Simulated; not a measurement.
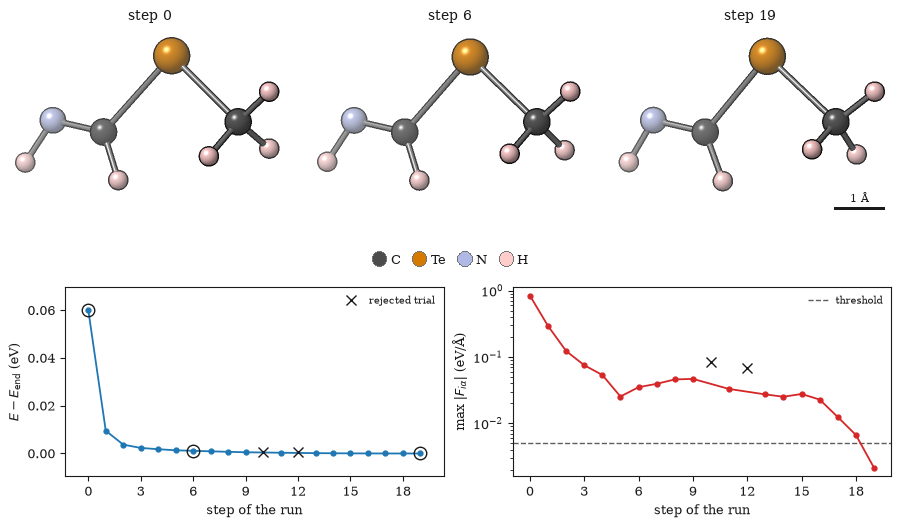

Frames of a relaxation of C2H5NTe, marked on the history of the run. The picture is a ball-and-stick view, seen at a tilt.

The start comes from PBE-D4/def2-SVP.

Method: RKS PBE0-D4/def2-TZVP.

The input:
```yaml
crystal:
  periodic: [false, false, false]
  atoms:
    - {symbol: C, position_ang: [-0.173773, 1.099729, -1.385163]}
    - {symbol: Te, position_ang: [1.282275, 0.831082, 0.209684]}
    - {symbol: C, position_ang: [0.222522, -0.811317, 1.082139]}
    - {symbol: N, position_ang: [0.631138, -1.360109, 2.155062]}
    - {symbol: H, position_ang: [0.323105, 1.659302, -2.198892]}
    - {symbol: H, position_ang: [-1.048529, 1.667581, -1.022678]}
    - {symbol: H, position_ang: [-0.478854, 0.104886, -1.759431]}
    - {symbol: H, position_ang: [-0.676045, -1.095737, 0.479316]}
    - {symbol: H, position_ang: [0.006662, -2.141717, 2.422863]}
basis:
  gaussian: {orbitals: def2-TZVP}
hamiltonian: {xc: pbe0, dispersion: d4}
relax: {f_tol: 0.005, max_steps: 150}
```

Launched with:
```bash
dft run in.yaml --threads 4 --pin off --events-out ev --progress --plain --max-ram 10444MiB
```

Q: Describe the path.

A: The atom that moves furthest after the best rigid fit is H6 (0.28 Å). By element the largest moves are H 0.28 Å, Te 0.18 Å, N 0.06 Å, C 0.05 Å. Among the contacts that change: Te2–C3 2.140 → 2.101 Å, C1–Te2 2.176 → 2.137 Å, C3–H8 1.119 → 1.099 Å, C1–H5 1.106 → 1.089 Å. Over 17 accepted moves (19 points after the start) the energy falls by 0.060 eV. Largest force component: 0.85 eV/Å at the start, 0.0021 eV/Å at the end. The line search rejected the trial steps at points 10, 12 of the run, counted from 0. From step 0 to 6: H6 moves most (0.10 Å), energy −0.059 eV. From step 6 to 19: H atoms move most (0.18 Å), energy −0.001 eV.

Timing: the PBE0-D4/def2-TZVP relaxation behind this (9 atoms in its input) took 38 s on 4 threads of Arm Neoverse V2. The host was shared, so the time is rough. The program was a development build.
